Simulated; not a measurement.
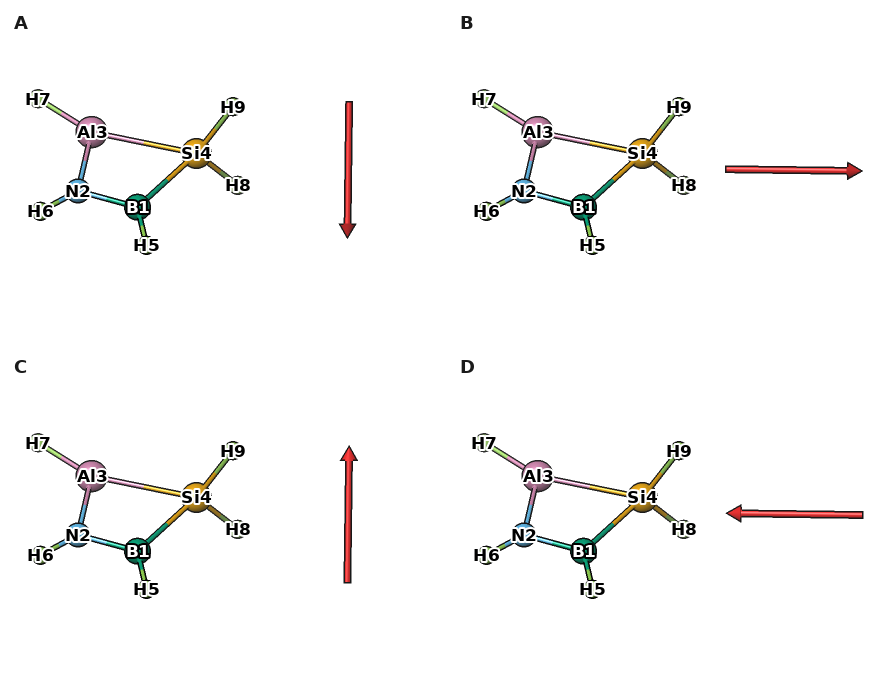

The same molecule four times, each with an arrow. The computed structure is the end point of a PBE0-D4/def2-TZVP optimisation. No frequency run is at hand to confirm it as a minimum. Method: RKS PBE0-D4/def2-TZVP.

### Which arrow points along the dipole moment, from the negative to the positive end?

D. The dipole moment is 1.64 D; it points from the side of H8, H9 to the side of H7 (the outermost atoms at the two ends).

The PBE0-D4/def2-TZVP relaxation behind this (9 atoms in its input) took 29 s on 2 threads of Arm Neoverse V2. The host was shared with other jobs. The program was a development build.
